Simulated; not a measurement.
# STM images of two layers of 1T-BiSI

Constant-current images of two layers of 1T-BiSI, simulated with PBE-D4, 18 × 18 k-points in the plane, at a sample bias of −2.5 V and +2.5 V. Heights count from the topmost atom.

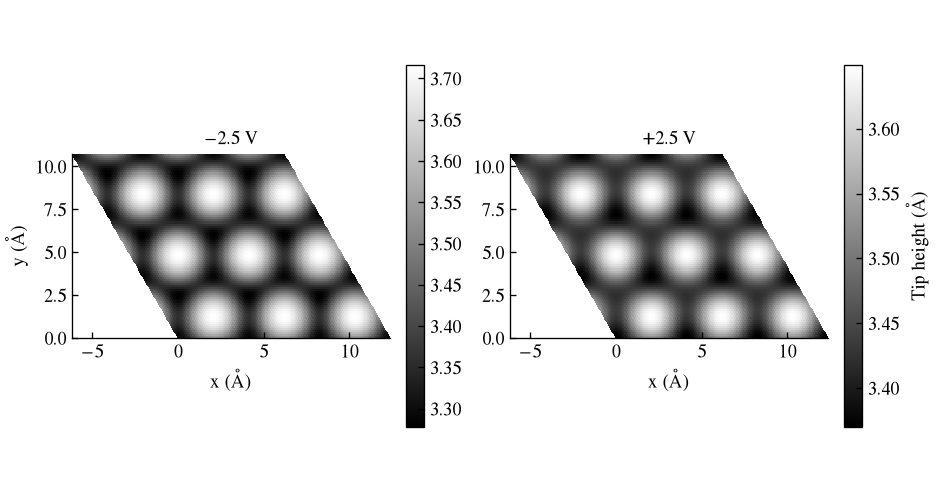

At −2.5 V, where electrons tunnel out of filled states of the sample, the tip stands highest over an S atom of the outermost layer, and its height varies by 0.44 Å. At +2.5 V, where electrons tunnel into empty states of the sample, the tip stands highest over an S atom of the outermost layer, and its height varies by 0.28 Å. Both polarities show the maximum at the same kind of site. The images rest on the density of states at the tip's centre (Tersoff–Hamann), without a real tip's shape or forces. The sheet is a model: the run doesn't tell whether it can be made.

Measured cost: 24 s on 4 threads of Arm Neoverse V2, shared host (SCF and DOS, PBE-D4, BiSI, 6 atoms, k-mesh 18×18×1, cutoff 420 eV).
